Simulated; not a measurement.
# Infrared spectrum of LaP from first principles

LaP in the cubic space group F4̄3m; a = 6.625 Å. The modes were computed with PBE by linear response (a plane-wave cutoff of 420 eV and 8 × 8 × 8 k-points), at the computed lattice constants. Each line is drawn with a width of 8 cm⁻¹, chosen for the plot; the lines are those of transverse modes, and the longitudinal ones of polar modes lie higher.

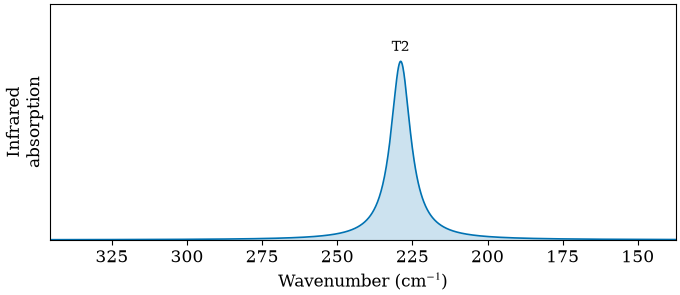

With two atoms in the primitive cell there are 3 optical modes. The two transverse ones lie at 228.9 cm⁻¹; the longitudinal one is lifted by its electric field. The vibrations raise the dielectric constant from 8.04 (electrons alone) to 13.40. By the Lyddane–Sachs–Teller relation the longitudinal partner of the single infrared mode then lies at 296 cm⁻¹.

This is a hypothetical crystal: its structure was drawn up for calculations, not measured.

Run time: 36 s on 2 threads of Arm Neoverse V2, shared host (DFPT phonons, PBE, LaP, 2 atoms, k-mesh 8×8×8, cutoff 420 eV).
